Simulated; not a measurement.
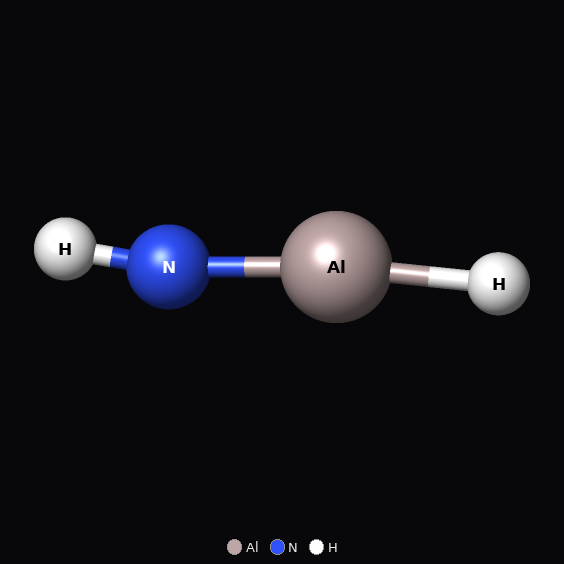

Ball-and-stick drawing of a structure. Every bond is drawn as one stick, whatever its order.

Computed geometry: PBE0-D4/def2-TZVP optimisation.

> Count the atoms of each element.

AlH2N, 4 atoms: 1 aluminium, 2 hydrogen and 1 nitrogen.

> Count the bonded pairs by element.

1 Al–N, 1 Al–H, 1 N–H. Sticks follow a distance rule.

The parts below concern this one geometry. Atoms keep their numbers from picture to picture.

### Vibrations

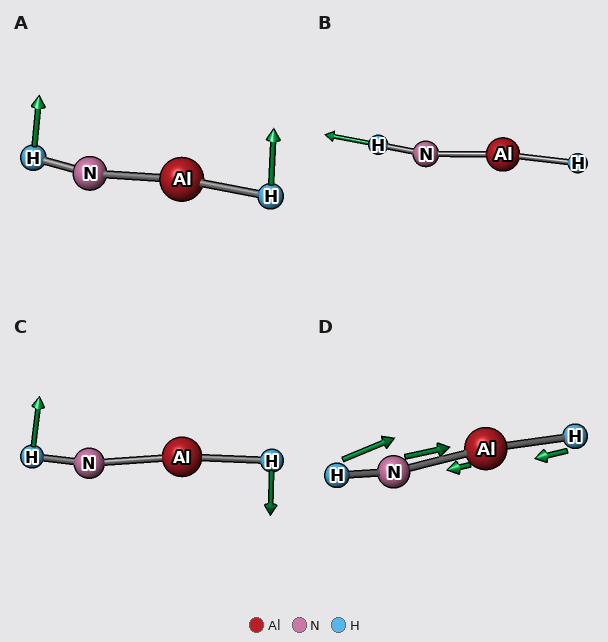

4 normal modes of one molecule or complex, as arrows. Harmonic vibrations computed with RKS PBE0-D4/def2-TZVP at a stationary point of the same level.

> Match the panels to the wavenumbers 91 cm⁻¹, 514 cm⁻¹, 1145 cm⁻¹, 3796 cm⁻¹.

A: 514 cm⁻¹
B: 3796 cm⁻¹, N–H stretching
C: 91 cm⁻¹, Al–N–H bending
D: 1145 cm⁻¹, Al–N stretching

### Electronic properties

Properties computed with RKS PBE0-D4/def2-TZVPP.

> What is the HOMO–LUMO gap?

5.25 eV.

> Estimate the HOMO energy (Kohn–Sham orbital).

−6.49 eV.

### Charges

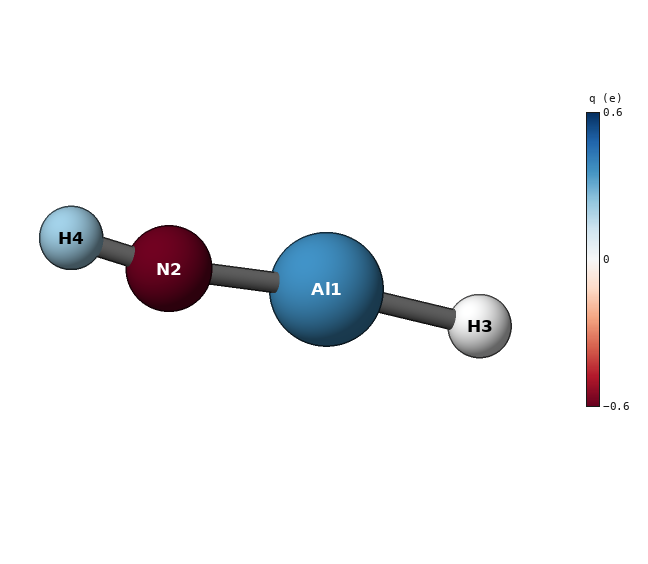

Atoms are coloured by their Mulliken charges. Level of theory: RKS PBE0-D4/def2-TZVP.

List the Mulliken charges.

```tsv
atom	value (e)
Al1	0.37
N2	−0.59
H3	0.00
H4	0.22
```

Mulliken values depend strongly on the basis set and can even reverse the polarity of a bond.

Wall-clock times with 4 atoms in the input: PBE0-D4/def2-TZVPP, 1.3 s; PBE0-D4/def2-TZVP vibrational analysis, 15 s; PBE0-D4/def2-TZVP relaxation, 27 s. They ran on 4 threads of Intel Xeon at 2.5 GHz. Launch command: `dft run in.yaml --threads 4 --pin off --events-out ev --progress --plain --max-ram 9574MiB`. Each time covers all that its run computed. The hosts were shared, and the program was a development build.
